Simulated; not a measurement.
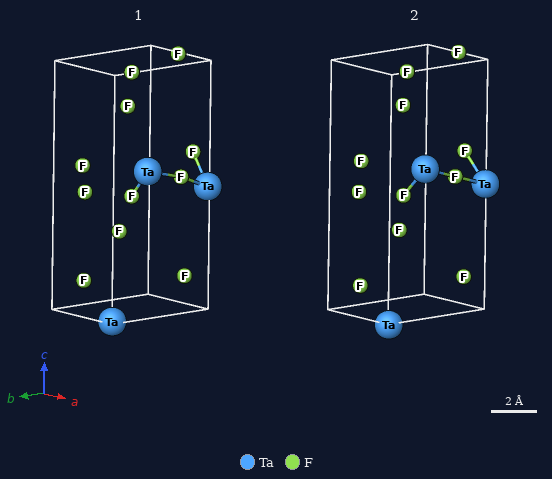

Two geometries of solid TaF$_{5}$ (a generated structure, set up in P1) (coarse preliminary run), drawn at one scale. One is the start of a relaxation, the other its converged end. Style: ball-and-stick. Shown: the cell of the calculation, from a free direction.

Theory: DFT PBE, scalar-relativistic, plane waves, PAW. Set-up: plane-wave cutoff 420 eV; k-point mesh 4 × 2 × 1; occupations gaussian; smearing width 0.1 eV; no spin polarisation; cell and atoms relaxed; force threshold 0.025 eV/Å; at most 60 steps.

Question: Which of the two is the end point?

Answer: Structure 2 is the relaxed one. The atom that moves furthest relative to the cell is an F atom (0.27 Å along [2 1 −1]). Largest moves by element: F 0.27 Å, Ta 0.15 Å. Cell: a 4.103 → 4.121 Å (+0.4 %), b 5.767 → 5.773 Å (+0.1 %), c 11.464 → 11.506 Å (+0.4 %), α 88.5° → 88.7°, β 89.0° → 88.8°. Volume +0.9 %. Near-neighbour distances that change, for instance: F–Ta 1.588 → 1.875 Å, F–Ta 2.035 → 1.874 Å, F–Ta 2.010 → 1.874 Å, F–Ta 1.941 → 2.063 Å. Among the angles between lasting bonds that change: F–Ta–F 105.0° → 92.3°, F–Ta–F 168.0° → 179.8°, Ta–F–Ta 168.0° → 179.8°. The space group stays P1 (No. 1). After 6 accepted moves (7 points after the start) the energy has fallen by 314 meV per atom. The largest force component goes from 15 to 0.0087 eV/Å. The pressure goes from 8.29 to 0.06 GPa. The SCF was repeated once at an unchanged geometry on a basis and grid sized afresh for the cell, which shifted the energy by 0.6 meV per atom at most. Cost: 74 s on 1 thread of Arm Neoverse V1, on a shared host, peak memory 0.44 GiB.

Limits of the set-up: layers or molecules are held without a dispersion correction, so their spacing is unreliable.
